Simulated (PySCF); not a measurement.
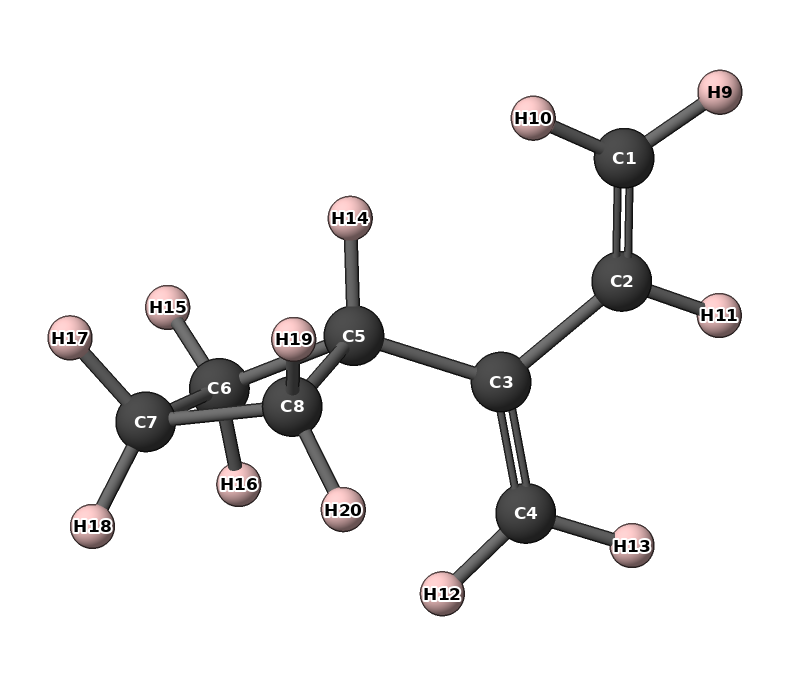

The questions are on isotropic NMR shieldings of the C atoms. Geometry: an image of a reaction path computed with GFN2-xTB, not a minimum. Method: GIAO PBE0/pcSseg-1 NMR shielding, non-relativistic, gas phase (PySCF 2.14.0).

### Which C atom is the most shielded (lowest chemical shift)?

C7 (169.9 ppm).

### Which C atom is the least shielded (highest chemical shift)?

C3 (25.2 ppm).

### How wide is the range of C shifts?

144.7 ppm.

List the isotropic NMR shieldings of the C atoms.

| atom | σ (ppm) |
| --- | --- |
| C1 | 68.9 |
| C2 | 38.6 |
| C3 | 25.2 |
| C4 | 64.1 |
| C5 | 153.2 |
| C6 | 158.2 |
| C7 | 169.9 |
| C8 | 152.4 |

Timing: the PBE0/pcSseg-1 NMR shielding run behind this (20 atoms in its input) took 66 s of wall time on one thread (processor not recorded).
